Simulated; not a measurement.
```yaml
atoms:
  - { symbol: C, position_ang: [0.7487, 1.8308, -0.3271] }
  - { symbol: B, position_ang: [-0.8587, 1.5663, 1.4412] }
  - { symbol: O, position_ang: [-1.9603, 1.6966, 1.9433] }
  - { symbol: O, position_ang: [0.3841, 1.3915, 0.9386] }
  - { symbol: O, position_ang: [1.8189, 1.7058, -0.8185] }
```

Geometry: BLYP-D3(BJ)/def2-SVP.

The calculation used isolated molecule in a Gaussian basis; Kohn-Sham density functional theory, functional PBE0.

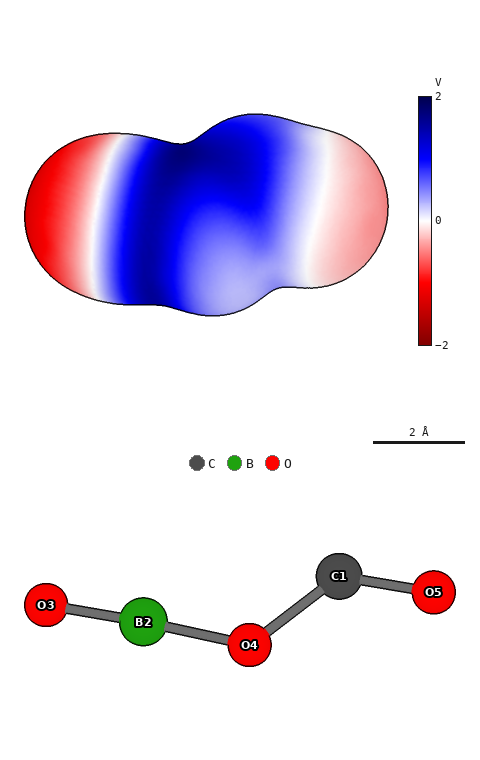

CBO$_{3}$ (SMILES O=BO[C]=O) (doublet). The molecular electrostatic potential painted on the density surface at 0.001 e/bohr³, seen at a tilt; the colour scale runs from red (negative) to blue (positive). The bare structure is drawn below in the same view.

Question: Describe the electrostatic potential map.

Answer: The most negative region (about −1.3 V, or −30 kcal/mol for a unit charge) lies over O3, the most positive (about +1.7 V, or +39 kcal/mol for a unit charge) over B2. O3 is a likely acceptor of a hydrogen bond.

Run time: the run behind this (5 atoms in its input) took 8.4 s on one thread of Arm Neoverse V2. Command: `dft run input.yaml --threads 1 --pin off --max-ram 2610MiB --events-out events.jsonl --progress --plain --runs-dir runs`. The host was shared, and the program was a development build.
